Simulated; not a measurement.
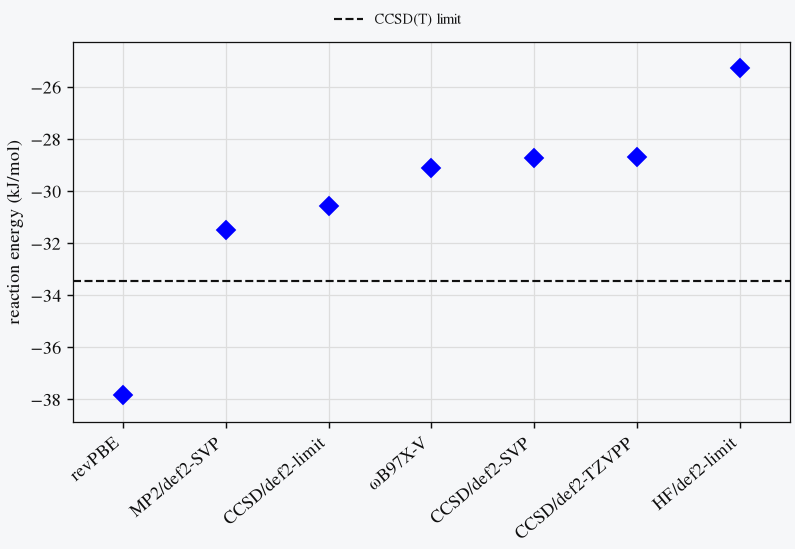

Electronic reaction energy of CH₇BSi₂ ([SiH3]C1B[SiH2]1) + AlH₃S₂ ([SH][AlH][SH]) → AlSiH₅S₂ ([SiH3][S][AlH][SH]) + CH₅BSi (B1C[SiH2]1) (SMILES in brackets) at several levels (functionals in def2-TZVPP unless a basis is named), isolated molecules at PBE0-D4 triple-zeta geometries, minima by their frequencies, no zero-point or thermal terms. The line is frozen-core CCSD(T) at the basis limit (MP2 extrapolated from triple and quadruple zeta, plus CCSD(T) less MP2 in a smaller set). No dispersion term is added to revPBE. The distance of MP2/def2-SVP, CCSD/def2-SVP and CCSD/def2-TZVPP to the limit includes basis error.

### Which level comes closest to the line (CCSD(T) limit), and which misses most?

Closest MP2/def2-SVP (−31.5 kJ/mol), against −33.5 kJ/mol; farthest HF/def2-limit (−25.3 kJ/mol).

### What do zero-point energy and temperature add?

Zero-point change 6.1 kJ/mol; at 298.15 K and 1 bar the CCSD(T) limit plus thermal terms gives an enthalpy of reaction of −27.0 and a free energy of −30.4 kJ/mol (harmonic PBE0-D4 modes, ideal gas).

Caveats: one conformer of each flexible molecule.
